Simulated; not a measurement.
```sh
dft run in.yaml --threads 2 --pin off --events-out ev --progress --plain --max-ram 4352MiB
```

```yaml
crystal:
  periodic: [false, false, false]
  atoms:
    - {symbol: C, position_ang: [-1.111531, 0.564515, -0.500049]}
    - {symbol: N, position_ang: [-0.058149, 1.176851, -0.101654]}
    - {symbol: C, position_ang: [0.956071, 0.227258, 0.423026]}
    - {symbol: Al, position_ang: [-0.329880, -1.177634, -0.084457]}
    - {symbol: H, position_ang: [-1.934197, 1.159794, -0.898434]}
    - {symbol: H, position_ang: [1.155532, 0.445458, 1.475274]}
    - {symbol: H, position_ang: [1.901840, 0.354766, -0.109807]}
    - {symbol: H, position_ang: [-0.579687, -2.751008, -0.203899]}
basis:
  gaussian: {orbitals: def2-TZVPP}
hamiltonian: {xc: {name: wB97M-V}}
```

Work out the structure from the coordinates.

The molecule is C2H4AlN. Coordination, clear cases only: 1 N bent.

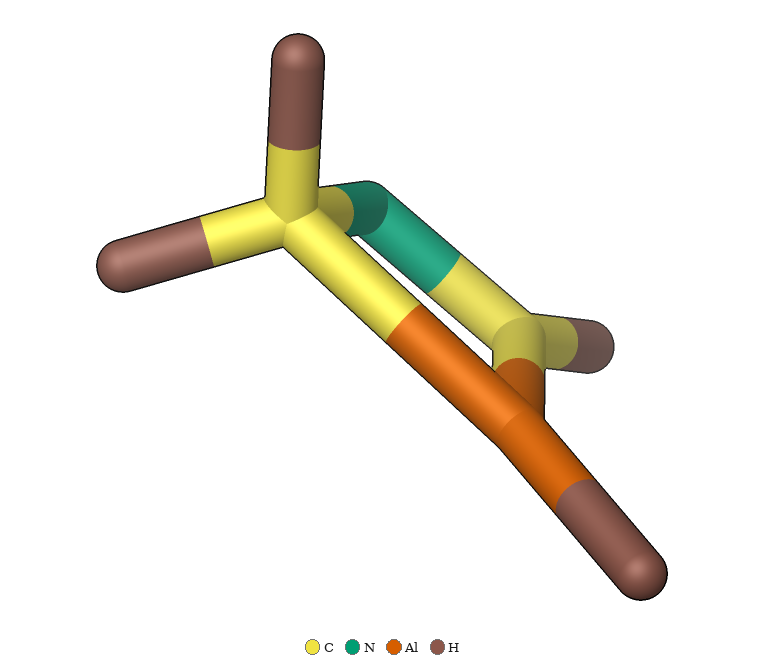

Time and hardware: the wB97M-V/def2-TZVPP run behind this (8 atoms in its input) took 7 s on 2 threads of Arm Neoverse V2. The host was shared, and the program was a development build.
